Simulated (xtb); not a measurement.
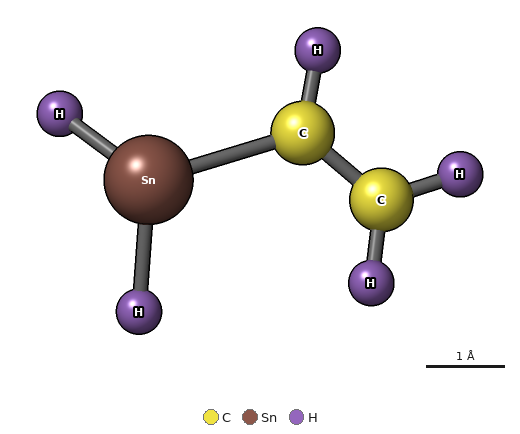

**Figure 1.** The structure (ball-and-stick view, seen on its broad side). Sticks mark near contacts. Bond lengths as drawn: C–C 1.33 Å, C–H 1.09 Å, C–Sn 2.13 Å and H–Sn 1.72 Å.

## Calculation of the molecule and its ions of C2H5Sn

System: C2H5Sn, multiplicity 2, SMILES C=[CH][SnH2].
Method: GFN1-xTB (xtb 6.7.1).

The geometry comes from this level: PBE0-D4/def2-TZVP.

The input (geo.gen):
```
8 C
 C Sn H
   1  1     -0.61700000      1.07200000     -0.68540000
   2  1     -0.21830000      0.50710000      0.45090000
   3  2      1.17390000     -1.09730000      0.51150000
   4  3     -0.27410000      0.72820000     -1.65740000
   5  3     -1.31720000      1.90450000     -0.69690000
   6  3     -0.58400000      0.90330000      1.39550000
   7  3      1.23090000     -1.80890000     -1.05370000
   8  3      0.69790000     -2.26600000      1.67980000
```

Run on 1 thread of AMD EPYC (Zen 5), 176 GiB of memory available, shared host.

Launched with:
```bash
xtb geo.gen --vomega -u 1 | tee out.txt
```

What the program printed:
```
* xtb version 6.7.1
   ID    Z sym.   atoms
    1    6 C      1, 2
    2   50 Sn     3
    3    1 H      4-8

           -------------------------------------------------
          |                Calculation Setup                |
           -------------------------------------------------

          program call               : xtb geo.gen --vomega -u 1
          coordinate file            : geo.gen
          omp threads                :                     1

           -------------------------------------------------
          |                 G F N 1 - x T B                 |
           -------------------------------------------------

      * Hamiltonian:
        H0-scaling (s, p, d)           1.850000    2.250000    2.000000
        zeta-weighting                 0.000000
      * Dispersion:
        s8                             2.400000
        a1                             0.630000
        a2                             5.000000
        s9                             0.000000
      * Repulsion:
        kExp                           1.500000
        rExp                           1.000000
      * Coulomb:
        alpha                          2.000000
        third order                    atomic
        anisotropic                    false
      * Halogen bond correction:
        rad-scale                      1.300000
        damping                        0.440000

          ...................................................
          :                      SETUP                      :
          :.................................................:
          :  # basis functions                  28          :
          :  # atomic orbitals                  27          :
          :  # shells                           17          :
          :  # electrons                        17          :
          :  # halogen bonds                     0          :
          :  max. iterations                   250          :
          :  Hamiltonian                  GFN1-xTB          :
          :  restarted?                      false          :
          :  GBSA solvation                  false          :
          :  PC potential                    false          :
          :  electronic temp.          300.0000000     K    :
          :  accuracy                    1.0000000          :
          :  -> integral cutoff          0.2500000E+02      :
          :  -> integral neglect         0.1000000E-07      :
          :  -> SCF convergence          0.1000000E-05 Eh   :
          :  -> wf. convergence          0.2000000E-04 e    :
          :  Broyden damping             0.4000000          :
          :  net charge                          0          :
          :  unpaired electrons                  1          :
          ...................................................

 iter      E             dE          RMSdq      gap      omega  full diag
   1     -9.3461721 -0.934617E+01  0.657E+00    3.64       0.0  T
   2     -9.4067839 -0.606118E-01  0.433E+00    2.37       1.0  T
   3     -9.4070789 -0.295071E-03  0.134E+00    2.86       1.0  T
   4     -9.4092345 -0.215551E-02  0.122E-01    2.64       1.0  T
   5     -9.4092967 -0.622112E-04  0.463E-02    2.64       1.0  T
   6     -9.4093016 -0.494305E-05  0.362E-03    2.64       9.8  T
   7     -9.4093017 -0.496630E-07  0.881E-04    2.64      40.1  T
   8     -9.4093017 -0.186982E-08  0.133E-04    2.64     265.3  T
   9     -9.4093017 -0.347029E-10  0.381E-05    2.64     928.7  T

   *** convergence criteria satisfied after 9 iterations ***

         #    Occupation            Energy/Eh            Energy/eV
      -------------------------------------------------------------
         1        2.0000           -0.9176066             -24.9693
       ...           ...                  ...                  ...
         3        2.0000           -0.5843570             -15.9012
         4        2.0000           -0.5427718             -14.7696
         5        2.0000           -0.5043182             -13.7232
         6        2.0000           -0.4703983             -12.8002
         7        2.0000           -0.4517712             -12.2933
         8        2.0000           -0.4391771             -11.9506
         9        1.0000           -0.3508066              -9.5459 (HOMO)
        10                         -0.2538309              -6.9071 (LUMO)
        11                         -0.1690897              -4.6012
        12                         -0.1495074              -4.0683
        13                         -0.1367113              -3.7201
        14                         -0.1045194              -2.8441
       ...                                ...                  ...
        27                          1.1320936              30.8058
      -------------------------------------------------------------
                  HL-Gap            0.0969758 Eh            2.6388 eV
             Fermi-level           -0.3486553 Eh           -9.4874 eV

 SCC (total)                   0 d,  0 h,  0 min,  0.003 sec
 SCC setup                      ...        0 min,  0.000 sec (  1.591%)
 Dispersion                     ...        0 min,  0.000 sec (  0.801%)
 classical contributions        ...        0 min,  0.000 sec (  0.291%)
 integral evaluation            ...        0 min,  0.001 sec ( 24.365%)
 iterations                     ...        0 min,  0.001 sec ( 30.358%)
 molecular gradient             ...        0 min,  0.001 sec ( 40.056%)
 printout                       ...        0 min,  0.000 sec (  2.292%)

         :::::::::::::::::::::::::::::::::::::::::::::::::::::
         ::                     SUMMARY                     ::
         :::::::::::::::::::::::::::::::::::::::::::::::::::::
         :: total energy              -9.301258035722 Eh    ::
         :: gradient norm              0.040626048882 Eh/a0 ::
         :: HOMO-LUMO gap              2.638845120298 eV    ::
         ::.................................................::
         :: SCC energy                -9.409301660203 Eh    ::
         :: -> electrostatic           0.000342658413 Eh    ::
         :: repulsion energy           0.110264146998 Eh    ::
         :: dispersion energy         -0.002220522517 Eh    ::
         :: halogen bond corr.         0.000000000000 Eh    ::
         :: add. restraining           0.000000000000 Eh    ::
         :: total charge              -0.000000000000 e     ::
         :::::::::::::::::::::::::::::::::::::::::::::::::::::

           -------------------------------------------------
          |        vertical delta SCC IP calculation        |
           -------------------------------------------------

 iter      E             dE          RMSdq      gap      omega  full diag
   1     -8.9344851 -0.893449E+01  0.201E+00    2.40       0.0  T
   2     -8.9429212 -0.843616E-02  0.112E+00    2.17       1.0  T
   3     -8.9437446 -0.823373E-03  0.554E-01    2.17       1.0  T
   4     -8.9440966 -0.351986E-03  0.213E-01    2.15       1.0  T
   5     -8.9441163 -0.197553E-04  0.509E-02    2.15       1.0  T
   6     -8.9441280 -0.116519E-04  0.181E-02    2.16       1.9  T
   7     -8.9441292 -0.119310E-05  0.552E-03    2.16       6.4  T
   8     -8.9441292 -0.569709E-08  0.575E-04    2.16      61.5  T
   9     -8.9441292 -0.934337E-09  0.865E-05    2.16     408.9  T
  10     -8.9441292 -0.336779E-10  0.180E-05    2.16    1964.4  T
     SCC iter.                  ...        0 min,  0.001 sec
     gradient                   ...        0 min,  0.001 sec
------------------------------------------------------------------------
empirical IP shift (eV):    4.8455
delta SCC IP (eV):    7.8125
------------------------------------------------------------------------
           -------------------------------------------------
          |        vertical delta SCC EA calculation        |
           -------------------------------------------------

 iter      E             dE          RMSdq      gap      omega  full diag
   1     -9.6031339 -0.960313E+01  0.401E+00    2.80       0.0  T
   2     -9.6399352 -0.368013E-01  0.222E+00    2.41       1.0  T
   3     -9.6436796 -0.374441E-02  0.849E-01    2.33       1.0  T
   4     -9.6439907 -0.311086E-03  0.375E-01    2.33       1.0  T
   5     -9.6440420 -0.513397E-04  0.770E-02    2.35       1.0  T
   6     -9.6440485 -0.652763E-05  0.203E-02    2.35       1.7  T
   7     -9.6440512 -0.263313E-05  0.162E-02    2.36       2.2  T
   8     -9.6440516 -0.457159E-06  0.403E-03    2.35       8.8  T
   9     -9.6440517 -0.711223E-07  0.136E-03    2.35      26.0  T
  10     -9.6440517 -0.555642E-08  0.265E-05    2.35    1333.8  T
  11     -9.6440517 -0.101075E-11  0.129E-05    2.35    2748.3  T
     SCC iter.                  ...        0 min,  0.001 sec
     gradient                   ...        0 min,  0.001 sec
------------------------------------------------------------------------
empirical EA shift (eV):    4.8455
delta SCC EA (eV):    1.5424
------------------------------------------------------------------------

------------------------------------------------------------------------
Calculation of global electrophilicity index (IP+EA)²/(8·(IP-EA))
Global electrophilicity index (eV):    1.7447
------------------------------------------------------------------------
           -------------------------------------------------
          |                Property Printout                |
           -------------------------------------------------

    * Orbital Energies and Occupations

         #    Occupation            Energy/Eh            Energy/eV
      -------------------------------------------------------------
         1        2.0000           -0.6482580             -17.6400
         2        2.0000           -0.4255335             -11.5794
         3        2.0000           -0.3750091             -10.2045
         4        2.0000           -0.3377376              -9.1903
         5        2.0000           -0.2936039              -7.9894
         6        2.0000           -0.2410373              -6.5590
         7        2.0000           -0.2312074              -6.2915
         8        2.0000           -0.2159990              -5.8776
         9        2.0000           -0.1180143              -3.2113 (HOMO)
        10                         -0.0315467              -0.8584 (LUMO)
        11                          0.0686184               1.8672
        12                          0.0774844               2.1085
        13                          0.0983666               2.6767
        14                          0.1086855               2.9575
        15                          0.1264134               3.4399
        16                          0.1457134               3.9651
        17                          0.1574423               4.2842
        18                          0.1814809               4.9383
        19                          0.2232949               6.0762
        20                          0.2296235               6.2484
       ...                                ...                  ...
        27                          1.3760850              37.4452
      -------------------------------------------------------------
                  HL-Gap            0.0864676 Eh            2.3529 eV
             Fermi-level           -0.0747805 Eh           -2.0349 eV

  Mulliken/CM5 charges         n(s)   n(p)   n(d)
     1C    -0.14774 -0.24872   1.030  3.118  0.000
     2C    -0.11824 -0.18003   1.126  2.992  0.000
     3Sn   -0.32388 -0.41186   1.915  2.377  0.032
     4H    -0.02148  0.03164   1.021  0.000  0.000
     5H    -0.04753  0.00440   1.048  0.000  0.000
     6H    -0.04435  0.01081   1.044  0.000  0.000
     7H    -0.14679 -0.10147   1.147  0.000  0.000
     8H    -0.14999 -0.10476   1.150  0.000  0.000

Wiberg/Mayer (AO) data.
largest (>0.10) Wiberg bond orders for each atom

 ---------------------------------------------------------------------------
     #   Z sym  total        # sym  WBO       # sym  WBO       # sym  WBO
 ---------------------------------------------------------------------------
     1   6 C    3.974 --     2 C    1.938     4 H    0.989     5 H    0.976
     2   6 C    3.908 --     1 C    1.938     6 H    0.995     3 Sn   0.902
     3  50 Sn   2.740 --     7 H    0.909     8 H    0.902     2 C    0.902
     4   1 H    1.016 --     1 C    0.989
     5   1 H    1.015 --     1 C    0.976
     6   1 H    1.010 --     2 C    0.995
     7   1 H    0.995 --     3 Sn   0.909
     8   1 H    0.993 --     3 Sn   0.902
 ---------------------------------------------------------------------------

Topologies differ in total number of bonds
Writing topology from bond orders to xtbtopo.mol

 dipole moment from electron density (au)
     X       Y       Z
  -1.5799   1.4433  -0.5814  total (Debye):    5.636

           -------------------------------------------------
          | TOTAL ENERGY               -9.536008090853 Eh   |
          | GRADIENT NORM               0.125026542736 Eh/α |
          | HOMO-LUMO GAP               2.352903317929 eV   |
           -------------------------------------------------

------------------------------------------------------------------------
------------------------------------------------------------------------
 total:
 *  cpu-time:     0 d,  0 h,  0 min,  0.013 sec
 * ratio c/w:     0.999 speedup
 SCF:
 *  cpu-time:     0 d,  0 h,  0 min,  0.009 sec
 * ratio c/w:     0.999 speedup
```

Standard error:
```
normal termination of xtb
```

Key numbers:

```csv
quantity,value
outcome,converged
electrons treated,17
total energy,−9.301258 hartree
dispersion energy,−0.002221 hartree
basis functions,28
peak memory,0.074 GiB
```
